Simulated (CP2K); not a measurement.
# doublet CH4O+ at 6 levels

Wanted: a comparison of 6 runs (UHF/STO-3G, UHF/3-21G, DFTB2, GFN2-xTB, PM3, PM6) of doublet CH4O+. 

The calculation is run with CP2K 2026.2.

1 further run of the same task is left out (it didn't finish).

## (1) The structure to begin with

CH4O+ has 6 atoms, charge +1, and is taken as a doublet. As SMILES of the parent species, `CO`. The shape is that of a PBE0-D4/def2-TZVP optimisation. That shape belongs to the parent species and isn't relaxed for this state.

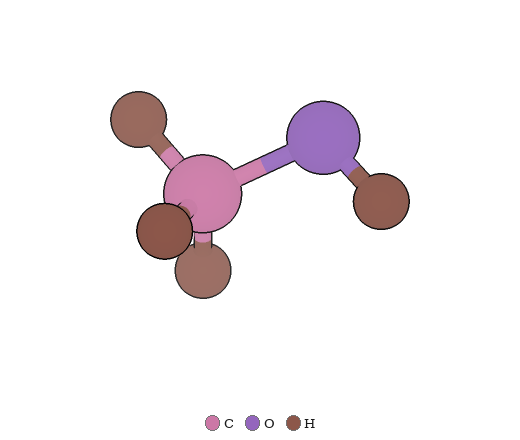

Viewed from a chosen angle; carbon pink, oxygen purple, hydrogen brown.

## (2) A single-point energy at UHF/STO-3G (run 1)

File molecule.inp:

```
&GLOBAL
    PROJECT_NAME molecule
    RUN_TYPE ENERGY
    PRINT_LEVEL MEDIUM
&END GLOBAL

&FORCE_EVAL
    METHOD QUICKSTEP
    &DFT
        BASIS_SET_FILE_NAME ./sto_3g.basis
        POTENTIAL_FILE_NAME POTENTIAL
        CHARGE 1
        MULTIPLICITY 2
        SPIN_POLARIZED T
        &QS
            METHOD GAPW
            EPS_DEFAULT 1.0E-10
        &END QS
        &MGRID
            CUTOFF 280
            REL_CUTOFF 50
            NGRIDS 4
        &END MGRID
        &POISSON
            PERIODIC NONE
            POISSON_SOLVER MULTIPOLE
        &END POISSON
        &SCF
            SCF_GUESS ATOMIC
            EPS_SCF 1.0E-06
            MAX_SCF 50
            &OT
                MINIMIZER DIIS
                PRECONDITIONER FULL_ALL
            &END OT
            &OUTER_SCF
                EPS_SCF 1.0E-06
                MAX_SCF 10
            &END OUTER_SCF
        &END SCF
        &XC
            &XC_FUNCTIONAL NONE
            &END XC_FUNCTIONAL
            &HF
                FRACTION 1
                &SCREENING
                    EPS_SCHWARZ 1.0E-10
                &END SCREENING
                &MEMORY
                    MAX_MEMORY 1050
                &END MEMORY
            &END HF
        &END XC
        &PRINT
            &MOMENTS
                PERIODIC F
                REFERENCE COM
                MAX_MOMENT 1
            &END MOMENTS
            &MO_CUBES
                NLUMO 3
                NHOMO -1
                WRITE_CUBE F
            &END MO_CUBES
            &LOWDIN ON
            &END LOWDIN
            &HIRSHFELD OFF
            &END HIRSHFELD
            &MO_MOLDEN ON
                NDIGITS 8
                NLUMO 3
            &END MO_MOLDEN
        &END PRINT
    &END DFT
    &SUBSYS
        &CELL
            ABC 8.7 9 9.2
            PERIODIC NONE
        &END CELL
        &COORD
            UNIT bohr
            C     -0.1670518    -0.3919292    -0.5209975
            O     -0.3118048     0.5980983     1.9466069
            H     -1.6340462    -1.8300108    -0.6820022
            H      1.6606913    -1.2918168    -0.9055568
            H     -0.5153283     1.0476642    -1.9717402
            H      0.9677287     1.8679943     2.1336898
        &END COORD
        &TOPOLOGY
            &CENTER_COORDINATES
            &END CENTER_COORDINATES
        &END TOPOLOGY
        &KIND C
            BASIS_SET STO-3G
            POTENTIAL ALL
            LEBEDEV_GRID 194
            RADIAL_GRID 100
        &END KIND
        &KIND O
            BASIS_SET STO-3G
            POTENTIAL ALL
            LEBEDEV_GRID 194
            RADIAL_GRID 100
        &END KIND
        &KIND H
            BASIS_SET STO-3G
            POTENTIAL ALL
            LEBEDEV_GRID 194
            RADIAL_GRID 100
        &END KIND
    &END SUBSYS
&END FORCE_EVAL
```

Run with:

```
$ OMP_NUM_THREADS=1 cp2k.psmp -i molecule.inp -o molecule.out
```

The log of the run:

```text
CP2K| version string:                                       CP2K version 2026.2
[...]
 GLOBAL| Method name                                                        CP2K
[...]
 GLOBAL| Run type                                                         ENERGY
[...]
 DFT| Spin unrestricted (spin-polarized) Kohn-Sham calculation               UKS
 DFT| Multiplicity                                                             2
[...]
 DFT| Charge                                                                   1
[...]
 QS| Method:                                                                GAPW
[...]
 QS| Density cutoff [a.u.]:                                                140.0
[...]
 QS| Relative density cutoff [a.u.]:                                        25.0
[...]
                             - Atoms:                                          6
[...]
                             - Spherical basis functions:                     14
[...]
 Number of electrons:                                                          9
[...]
     1 OT DIIS     0.15E+00    0.4     0.39489499      -104.3514786842 -1.04E+02
[...]
     5 OT DIIS     0.15E+00    0.3     0.00000063      -113.2785275061 -3.58E-10
  *** SCF run converged in     5 steps ***
[...]
  Overlap energy of the core charge distribution:               0.00000239118670
  Self energy of the core charge distribution:               -107.66476268239731
  Core Hamiltonian energy:                                    -11.69239979026223
  Hartree energy:                                              35.45813606223388
  Exchange-correlation energy:                                  0.00000000000000
  Hartree-Fock Exchange energy:                               -14.46883380899515
[...]
                     Mulliken Population Analysis
 #  Atom  Element  Kind  Atomic population (alpha,beta) Net charge  Spin moment
       1     C        1         2.981607     3.102128    -0.083735    -0.120521
       2     O        2         4.480708     3.412012     0.107280     1.068696
       3     H        3         0.412087     0.406748     0.181165     0.005339
       4     H        3         0.431939     0.378959     0.189102     0.052979
       5     H        3         0.431964     0.378696     0.189339     0.053268
       6     H        3         0.261695     0.321456     0.416849    -0.059761
 # Total charge and spin        9.000000     8.000000     1.000000     1.000000
[...]
  Dipole moment [Debye]
    X=  0.1588665E+01 Y=  0.1354129E+01 Z= -0.2581618E+00  Total=      2.1033711
[...]
 HOMO - LUMO gap [eV] :   17.044196
 ENERGY| Total FORCE_EVAL ( QS ) energy [hartree]           -113.278527506117229
[...]
```

Run time: 19 s. Hardware: 1 thread of Arm Neoverse V1, shared host; peak memory 0.44 GiB.

## (3) A single-point energy at UHF/3-21G (run 2)

File job.inp:

```
&FORCE_EVAL
 METHOD QS
 &DFT
  BASIS_SET_FILE_NAME ./3_21g.basis
  POTENTIAL_FILE_NAME POTENTIAL
  CHARGE 1
  MULTIPLICITY 2
  UNRESTRICTED_KOHN_SHAM T
  &QS
   METHOD GAPW
   EPS_DEFAULT 1.0E-10
  &END
  &MGRID
   CUTOFF 280
   REL_CUTOFF 50
   NGRIDS 4
  &END
  &POISSON
   PERIODIC NONE
   POISSON_SOLVER MULTIPOLE
  &END
  &SCF
   SCF_GUESS ATOMIC
   EPS_SCF 1.0E-06
   MAX_SCF 40
   &OT
    MINIMIZER CG
    PRECONDITIONER FULL_SINGLE_INVERSE
    LINESEARCH 3PNT
   &END
   &OUTER_SCF
    EPS_SCF 1.0E-06
    MAX_SCF 10
   &END
  &END
  &XC
   &XC_FUNCTIONAL NONE
   &END
   &HF
    FRACTION 1
    &SCREENING
     EPS_SCHWARZ 1.0E-10
    &END
    &MEMORY
     MAX_MEMORY 1050
    &END
   &END
  &END
  &PRINT
   &MOMENTS
    PERIODIC F
    REFERENCE COM
    MAX_MOMENT 1
   &END
   &MO_CUBES
    NLUMO 5
    NHOMO -1
    WRITE_CUBE F
   &END
   &LOWDIN ON
   &END
   &HIRSHFELD OFF
   &END
  &END
 &END
 &SUBSYS
  &CELL
   ABC 8.7 9 9.2
   PERIODIC NONE
  &END
  &COORD
   C      4.254550     4.282550     4.281450
   O      4.177950     4.806450     5.587250
   H      3.478250     3.521550     4.196250
   H      5.221750     3.806350     4.077950
   H      4.070250     5.044350     3.513750
   H      4.855050     5.478450     5.686250
  &END
  &KIND C
   BASIS_SET 3-21G
   POTENTIAL ALL
   LEBEDEV_GRID 194
   RADIAL_GRID 100
  &END
  &KIND O
   BASIS_SET 3-21G
   POTENTIAL ALL
   LEBEDEV_GRID 194
   RADIAL_GRID 100
  &END
  &KIND H
   BASIS_SET 3-21G
   POTENTIAL ALL
   LEBEDEV_GRID 194
   RADIAL_GRID 100
  &END
 &END
&END

&GLOBAL
 PROJECT_NAME job
 RUN_TYPE ENERGY
 PRINT_LEVEL MEDIUM
&END
```

Run with:

```
$ OMP_NUM_THREADS=1 cp2k.psmp -i job.inp > job.out 2>&1
```

The log of the run:

```text
CP2K| version string:                                       CP2K version 2026.2
[...]
 GLOBAL| Method name                                                        CP2K
[...]
 GLOBAL| Run type                                                         ENERGY
[...]
 DFT| Spin unrestricted (spin-polarized) Kohn-Sham calculation               UKS
 DFT| Multiplicity                                                             2
[...]
 DFT| Charge                                                                   1
[...]
 QS| Method:                                                                GAPW
[...]
 QS| Density cutoff [a.u.]:                                                140.0
[...]
 QS| Relative density cutoff [a.u.]:                                        25.0
[...]
                             - Atoms:                                          6
[...]
                             - Spherical basis functions:                     26
[...]
 Number of electrons:                                                          9
[...]
     1 OT CG       0.64E-01    0.5     0.60075764      -109.0186865438 -1.09E+02
[...]
    39 OT CG       0.47E-01    0.3     0.00000079      -114.0508589026 -3.66E-11
  *** SCF run converged in    39 steps ***
[...]
  Overlap energy of the core charge distribution:               0.00000239118664
  Self energy of the core charge distribution:               -107.66476268239731
  Core Hamiltonian energy:                                    -11.74174591325928
  Hartree energy:                                              35.05140988582480
  Exchange-correlation energy:                                  0.00000000000000
  Hartree-Fock Exchange energy:                               -14.44996977652222
[...]
                     Mulliken Population Analysis
 #  Atom  Element  Kind  Atomic population (alpha,beta) Net charge  Spin moment
       1     C        1         3.156631     3.293701    -0.450333    -0.137070
       2     O        2         4.607816     3.572210    -0.180026     1.035606
       3     H        3         0.319115     0.314847     0.366038     0.004268
       4     H        3         0.354408     0.280864     0.364728     0.073544
       5     H        3         0.354411     0.280455     0.365133     0.073956
       6     H        3         0.207619     0.257922     0.534459    -0.050303
 # Total charge and spin        9.000000     8.000000     1.000000     1.000000
[...]
  Dipole moment [Debye]
    X=  0.1772984E+01 Y=  0.1205050E+01 Z= -0.9605080E+00  Total=      2.3490835
[...]
 HOMO - LUMO gap [eV] :   15.118234
 ENERGY| Total FORCE_EVAL ( QS ) energy [hartree]           -114.050858902605825
[...]
```

Wall time 89 s (1 thread of Arm Neoverse V1, shared host); peak memory 0.44 GiB.

Run 3 isn't shown in full; the table further down has it.

## (4) The energy at GFN2-xTB (run 4)

File gas.inp:

```
&FORCE_EVAL
  METHOD QS
  &DFT
    CHARGE 1
    MULTIPLICITY 2
    LSD T
    # Quickstep
    &QS
      METHOD XTB
      EPS_DEFAULT 1.0E-10
      &XTB
        GFN_TYPE TBLITE
        &TBLITE
          METHOD GFN2
        &END TBLITE
        CHECK_ATOMIC_CHARGES F
      &END XTB
    &END QS
    &POISSON
      PERIODIC NONE
      POISSON_SOLVER ANALYTIC
    &END POISSON
    # self-consistent field
    &SCF
      SCF_GUESS ATOMIC
      EPS_SCF 1.0E-07
      MAX_SCF 150
      ADDED_MOS 8
      &DIAGONALIZATION
        ALGORITHM STANDARD
      &END DIAGONALIZATION
      &MIXING
        METHOD DIRECT_P_MIXING
        ALPHA 0.4
      &END MIXING
      &SMEAR ON
        METHOD FERMI_DIRAC
        ELECTRONIC_TEMPERATURE [K] 300
        FIXED_MAGNETIC_MOMENT 1.0
      &END SMEAR
    &END SCF
    &PRINT
      &MOMENTS
        PERIODIC F
        REFERENCE COM
        MAX_MOMENT 1
      &END MOMENTS
      &MO ON
        ENERGIES T
        OCCUPATION_NUMBERS T
        NDIGITS 6
        &EACH
          QS_SCF 0
        &END EACH
        ADD_LAST NUMERIC
      &END MO
      &HIRSHFELD OFF
      &END HIRSHFELD
    &END PRINT
  &END DFT
  # structure
  &SUBSYS
    &CELL
      ABC [angstrom] 17.7 18 18.2
      PERIODIC NONE
    &END CELL
    &COORD
      C     -0.088400    -0.207400    -0.275700
      O     -0.165000     0.316500     1.030100
      H     -0.864700    -0.968400    -0.360900
      H      0.878800    -0.683600    -0.479200
      H     -0.272700     0.554400    -1.043400
      H      0.512100     0.988500     1.129100
    &END COORD
    &TOPOLOGY
      &CENTER_COORDINATES
      &END CENTER_COORDINATES
    &END TOPOLOGY
  &END SUBSYS
&END FORCE_EVAL

&GLOBAL
  PROJECT gas
  RUN_TYPE ENERGY
  PRINT_LEVEL MEDIUM
&END GLOBAL
```

Run with:

```
$ OMP_NUM_THREADS=1 cp2k.psmp gas.inp > gas.out
```

The log of the run:

```text
CP2K| version string:                                       CP2K version 2026.2
[...]
 GLOBAL| Method name                                                        CP2K
[...]
 GLOBAL| Run type                                                         ENERGY
[...]
 *** WARNING in qs_environment.F:2191 :: More ADDED_MOs requested for beta ***
 *** spin than available.                                                  ***
[...]
                             - Atoms:                                          6
[...]
                             - Spherical basis functions:                     12
[...]
 Number of electrons:                                                          7
[...]
  *** SCF run converged in    15 steps ***
[...]
  Fermi energy:                                                -0.49916368932205
[...]
 TB_DIPOLE| Moment [Debye]          1.54096246       0.30055869      -2.48189874
 TB_DIPOLE| Derivative [a.u.]       0.00000000       0.00000000       0.00000000
[...]
 ENERGY| Total FORCE_EVAL ( QS ) energy [hartree]             -7.663247355688850
[...]
```

It took 0.32 s on 1 thread of Arm Neoverse V1, shared host.

Run 5 isn't shown in full; the table further down has it.

## (5) The energy at PM6 (run 6)

File calc.inp:

```
&GLOBAL
 PROJECT calc
 RUN_TYPE ENERGY
 PRINT_LEVEL MEDIUM
&END GLOBAL
&FORCE_EVAL
 METHOD QS
 &DFT
  CHARGE 1
  MULTIPLICITY 2
  UNRESTRICTED_KOHN_SHAM T
  &QS
   METHOD PM6
   EPS_DEFAULT 1.0E-10
   &SE
    &COULOMB
     CUTOFF [angstrom] 50
     RC_RANGE [angstrom] 0
    &END COULOMB
    &EXCHANGE
     CUTOFF [angstrom] 50
     RC_RANGE [angstrom] 0
    &END EXCHANGE
   &END SE
  &END QS
  &POISSON
   PERIODIC NONE
   POISSON_SOLVER ANALYTIC
  &END POISSON
  &SCF
   SCF_GUESS ATOMIC
   EPS_SCF 1.0E-07
   MAX_SCF 150
   &DIAGONALIZATION
    ALGORITHM STANDARD
   &END DIAGONALIZATION
   &MIXING
    METHOD DIRECT_P_MIXING
    ALPHA 0.4
   &END MIXING
  &END SCF
  &PRINT
   &MOMENTS
    PERIODIC F
    REFERENCE COM
    MAX_MOMENT 1
   &END MOMENTS
   &MO ON
    ENERGIES T
    OCCUPATION_NUMBERS T
    NDIGITS 6
    &EACH
     QS_SCF 0
    &END EACH
    ADD_LAST NUMERIC
   &END MO
   &HIRSHFELD OFF
   &END HIRSHFELD
  &END PRINT
 &END DFT
 &SUBSYS
  &CELL
   ABC [angstrom] 11.7 12 12.2
   PERIODIC NONE
  &END CELL
  &COORD
   UNIT bohr
   C     -0.1670518    -0.3919292    -0.5209975
   O     -0.3118048     0.5980983     1.9466069
   H     -1.6340462    -1.8300108    -0.6820022
   H      1.6606913    -1.2918168    -0.9055568
   H     -0.5153283     1.0476642    -1.9717402
   H      0.9677287     1.8679943     2.1336898
  &END COORD
  &TOPOLOGY
   &CENTER_COORDINATES
   &END CENTER_COORDINATES
  &END TOPOLOGY
 &END SUBSYS
&END FORCE_EVAL
```

Run with:

```
$ OMP_NUM_THREADS=1 cp2k.psmp calc.inp > calc.out
```

The log of the run:

```text
CP2K| version string:                                       CP2K version 2026.2
[...]
 GLOBAL| Method name                                                        CP2K
[...]
 GLOBAL| Run type                                                         ENERGY
[...]
                             - Atoms:                                          6
[...]
                             - Spherical basis functions:                     12
[...]
 Number of electrons:                                                          7
[...]
     1 P_Mix/Diag. 0.40E+00    0.0     0.36893697       -13.1652555327 -1.32E+01
[...]
    20 DIIS/Diag.  0.92E-07    0.0     0.00000007       -16.8389434590 -1.21E-13
  *** SCF run converged in    20 steps ***
  Core-core repulsion energy [eV]:                            564.14883214206975
  Core Hamiltonian energy [eV]:                              -725.41859909714628
  Two-electron integral energy [eV]:                         -593.88237449221901
  Electronic energy [eV]:                                   -1022.35978634325579
  Total energy [eV]:                                         -458.21095420118598
  Atomic reference energy [eV]:                               466.34726918639365
  Heat of formation [kcal/mol]:                               187.62789575750105
[...]
 SE_DIPOLE| Moment [Debye]         -1.19374540      -0.82744877       0.61395841
 SE_DIPOLE| Derivative [a.u.]       0.00000000       0.00000000       0.00000000
 ENERGY| Total FORCE_EVAL ( QS ) energy [hartree]            -16.838943458981227
[...]
```

Run time: 0.32 s. Hardware: 1 thread of Arm Neoverse V1, shared host.

## (6) All runs side by side

| run | level | iteration cap | properties | energy (Eh) | HOMO energy (eV) | LUMO energy (eV) | wall time |
| --- | --- | --- | --- | --- | --- | --- | --- |
| 1 | UHF/STO-3G | 50 | (lowdin, molden) | -113.278528 | -21.82 | -4.77 | 19 s |
| 2 | UHF/3-21G | 40 | (lowdin) | -114.050859 | -22.17 | -7.05 | 89 s |
| 3 | DFTB2 | 40 | – | -6.118605 | – | – | 1.1 s |
| 4 | GFN2-xTB | 150 | – | -7.663247 | -19.89 | -19.27 | 0.32 s |
| 5 | PM3 | 80 | – | -17.024665 | -20.19 | -10.53 | 0.32 s |
| 6 | PM6 | 150 | – | -16.838943 | -19.87 | – | 0.32 s |

## (7) What came out

| quantity | value |
| --- | --- |
| run 6: total energy | -16.83894 Eh |
| run 6: HOMO energy (highest over α and β) | -19.87 eV |
| run 6: heat of formation | 187.6 kcal/mol |

What this shows: In run 1 the basis is minimal, so the values are rough. Force-field and semi-empirical energies have zeros of their own, so their totals don't compare. All runs together took 1.8 min, the longest 89 s.
